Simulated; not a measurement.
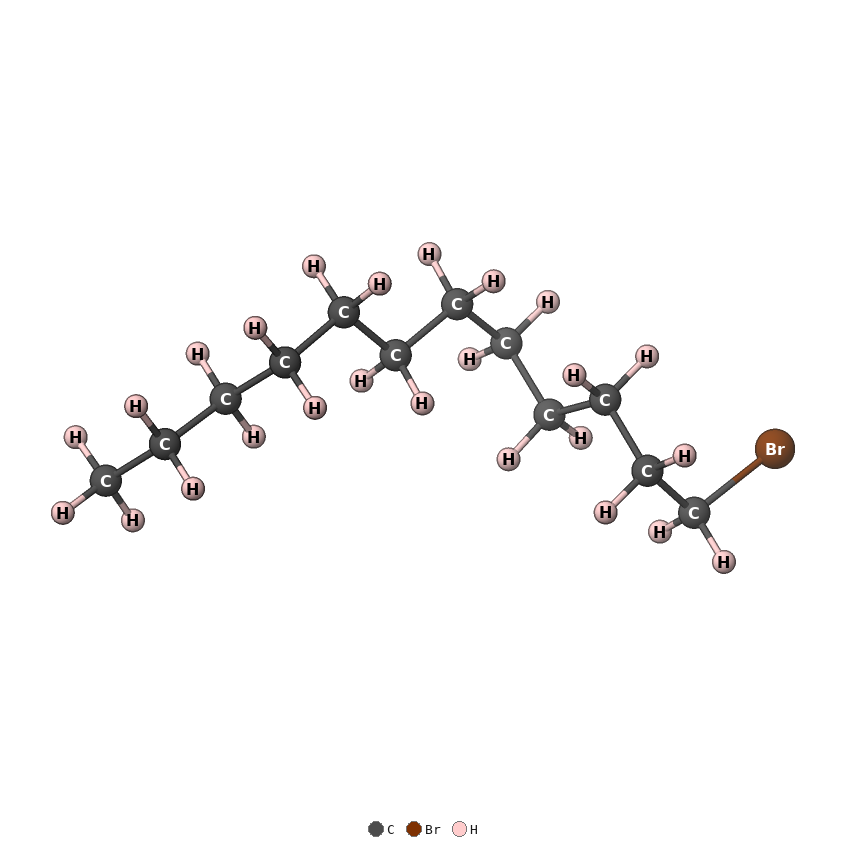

Starting geometry of the run.

The calculation was set up as follows.

```yaml
crystal:
  periodic: [false, false, false]
  atoms:
    - {symbol: C, position_ang: [0.256768, -3.733161, -4.132726]}
    - {symbol: C, position_ang: [1.170759, -2.631698, -3.624734]}
    - {symbol: C, position_ang: [1.039797, -2.390627, -2.129826]}
    - {symbol: C, position_ang: [1.949391, -1.283408, -1.621107]}
    - {symbol: C, position_ang: [1.908908, -1.075866, -0.113455]}
    - {symbol: C, position_ang: [0.566996, -0.601762, 0.422422]}
    - {symbol: C, position_ang: [0.601264, -0.308953, 1.913729]}
    - {symbol: C, position_ang: [-0.749952, 0.062112, 2.513176]}
    - {symbol: C, position_ang: [-1.428096, 1.281041, 1.897006]}
    - {symbol: C, position_ang: [-0.615466, 2.560253, 2.014997]}
    - {symbol: C, position_ang: [-1.272667, 3.777396, 1.380788]}
    - {symbol: C, position_ang: [-2.638178, 4.138861, 1.914783]}
    - {symbol: Br, position_ang: [-2.610384, 4.557005, 3.822352]}
    - {symbol: H, position_ang: [-0.793113, -3.493085, -3.941500]}
    - {symbol: H, position_ang: [0.471495, -4.683396, -3.635262]}
    - {symbol: H, position_ang: [0.371052, -3.888352, -5.208054]}
    - {symbol: H, position_ang: [0.955816, -1.698819, -4.159377]}
    - {symbol: H, position_ang: [2.212658, -2.879521, -3.859273]}
    - {symbol: H, position_ang: [-0.005168, -2.155100, -1.898116]}
    - {symbol: H, position_ang: [1.266518, -3.320450, -1.591725]}
    - {symbol: H, position_ang: [1.688337, -0.342839, -2.123167]}
    - {symbol: H, position_ang: [2.979213, -1.509018, -1.921828]}
    - {symbol: H, position_ang: [2.187845, -2.010808, 0.388930]}
    - {symbol: H, position_ang: [2.676022, -0.344067, 0.166028]}
    - {symbol: H, position_ang: [0.263603, 0.296356, -0.129465]}
    - {symbol: H, position_ang: [-0.205146, -1.354119, 0.224064]}
    - {symbol: H, position_ang: [1.330708, 0.485581, 2.108736]}
    - {symbol: H, position_ang: [0.982427, -1.192303, 2.438952]}
    - {symbol: H, position_ang: [-1.424765, -0.796687, 2.420226]}
    - {symbol: H, position_ang: [-0.625855, 0.235067, 3.588300]}
    - {symbol: H, position_ang: [-2.394189, 1.414617, 2.394718]}
    - {symbol: H, position_ang: [-1.654794, 1.088428, 0.841281]}
    - {symbol: H, position_ang: [0.361321, 2.424076, 1.541078]}
    - {symbol: H, position_ang: [-0.416852, 2.767699, 3.072095]}
    - {symbol: H, position_ang: [-0.611976, 4.643935, 1.475788]}
    - {symbol: H, position_ang: [-1.401446, 3.600401, 0.303928]}
    - {symbol: H, position_ang: [-3.358196, 3.329912, 1.811054]}
    - {symbol: H, position_ang: [-3.034667, 5.031255, 1.435227]}
basis:
  gaussian: {orbitals: def2-mTZVP}
hamiltonian: {xc: {name: B97M-V}}
output: {forces: true}
```

Command:

```sh
dft run in.yaml --threads 11 --pin off --events-out ev --progress --plain --max-ram 174080MiB --backend cuda --devices 0, --max-vram 75GiB
```

Output (its end):

```
mean field -82890.37877149 eV, -3046.1652347355 hartree, gradient 3.7e-5 eV, S^2 0.000000; 0 other end points of the search recorded, 0 dependent functions left out
the calculation of the forces begins
reference -82890.37888396 eV, -3046.1652388688 hartree; 66, 66 occupied and 273, 273 virtual orbitals, 3674 factors
Total energy: -82890.37888396 eV, -3046.1652388688 hartree
Atom 0 at     0.256768    -3.733161    -4.132726 Å, force     0.035738     0.039174     0.013097 eV/Å
Atom 1 at     1.170759    -2.631698    -3.624734 Å, force    -0.036207    -0.034563     0.023432 eV/Å
Atom 2 at     1.039797    -2.390627    -2.129826 Å, force     0.028238     0.041912    -0.038928 eV/Å
Atom 3 at     1.949391    -1.283408    -1.621107 Å, force    -0.020081    -0.038322     0.032801 eV/Å
Atom 4 at     1.908908    -1.075866    -0.113455 Å, force    -0.033785     0.016989    -0.035371 eV/Å
Atom 5 at     0.566996    -0.601762     0.422422 Å, force     0.054276    -0.013822     0.043814 eV/Å
Atom 6 at     0.601264    -0.308953     1.913729 Å, force    -0.038018     0.005552    -0.022410 eV/Å
Atom 7 at    -0.749952     0.062112     2.513176 Å, force     0.015137     0.013060    -0.023388 eV/Å
Atom 8 at    -1.428096     1.281041     1.897006 Å, force     0.039275     0.010862     0.034070 eV/Å
Atom 9 at    -0.615466     2.560253     2.014997 Å, force    -0.028362    -0.008827    -0.012439 eV/Å
Atom 10 at    -1.272667     3.777396     1.380788 Å, force    -0.012117    -0.001412     0.027579 eV/Å
Atom 11 at    -2.638178     4.138861     1.914783 Å, force    -0.041935    -0.043443    -0.249391 eV/Å
Atom 12 at    -2.610384     4.557005     3.822352 Å, force     0.016354     0.035516     0.206004 eV/Å
Atom 13 at    -0.793113    -3.493085    -3.941500 Å, force     0.114764    -0.039241    -0.024918 eV/Å
Atom 14 at     0.471495    -4.683396    -3.635262 Å, force    -0.035026     0.104112    -0.062083 eV/Å
Atom 15 at     0.371052    -3.888352    -5.208054 Å, force    -0.028515     0.003493     0.131295 eV/Å
Atom 16 at     0.955816    -1.698819    -4.159377 Å, force     0.032165    -0.077201     0.046155 eV/Å
Atom 17 at     2.212658    -2.879521    -3.859273 Å, force    -0.086555     0.034818     0.016249 eV/Å
Atom 18 at    -0.005168    -2.155100    -1.898116 Å, force     0.078668    -0.034231    -0.016966 eV/Å
Atom 19 at     1.266518    -3.320450    -1.591725 Å, force    -0.030891     0.065865    -0.029501 eV/Å
Atom 20 at     1.688337    -0.342839    -2.123167 Å, force     0.026465    -0.067188     0.031225 eV/Å
Atom 21 at     2.979213    -1.509018    -1.921828 Å, force    -0.086515     0.029210     0.008884 eV/Å
Atom 22 at     2.187845    -2.010808     0.388930 Å, force    -0.013710     0.071812    -0.031151 eV/Å
Atom 23 at     2.676022    -0.344067     0.166028 Å, force    -0.058387    -0.067568    -0.004653 eV/Å
Atom 24 at     0.263603     0.296356    -0.129465 Å, force     0.012514    -0.062849     0.023135 eV/Å
Atom 25 at    -0.205146    -1.354119     0.224064 Å, force     0.039508     0.070534     0.013346 eV/Å
Atom 26 at     1.330708     0.485581     2.108736 Å, force    -0.043229    -0.077087    -0.012800 eV/Å
Atom 27 at     0.982427    -1.192303     2.438952 Å, force    -0.015698     0.077988    -0.044314 eV/Å
Atom 28 at    -1.424765    -0.796687     2.420226 Å, force     0.058334     0.065775     0.020204 eV/Å
Atom 29 at    -0.625855     0.235067     3.588300 Å, force    -0.022453    -0.021373    -0.086632 eV/Å
Atom 30 at    -2.394189     1.414617     2.394718 Å, force     0.073259    -0.016182    -0.053943 eV/Å
Atom 31 at    -1.654794     1.088428     0.841281 Å, force    -0.006105     0.026407     0.074887 eV/Å
Atom 32 at     0.361321     2.424076     1.541078 Å, force    -0.076913     0.015878     0.049093 eV/Å
Atom 33 at    -0.416852     2.767699     3.072095 Å, force     0.007404    -0.032973    -0.102576 eV/Å
Atom 34 at    -0.611976     4.643935     1.475788 Å, force    -0.063713    -0.085963    -0.027176 eV/Å
Atom 35 at    -1.401446     3.600401     0.303928 Å, force     0.020507     0.019352     0.085147 eV/Å
Atom 36 at    -3.358196     3.329912     1.811054 Å, force     0.086441     0.123533    -0.032168 eV/Å
Atom 37 at    -3.034667     5.031255     1.435227 Å, force     0.039165    -0.149596     0.030392 eV/Å
Dipole moment:     0.070355    -0.135256    -0.404643 e Å
```

Self-consistency was reached.

The run behind this (38 atoms in its input) took 3.6 s (wall time) on one NVIDIA H100 GPU, with 11 threads of AMD EPYC 7R13. The host was shared with other jobs. The program was a development build.
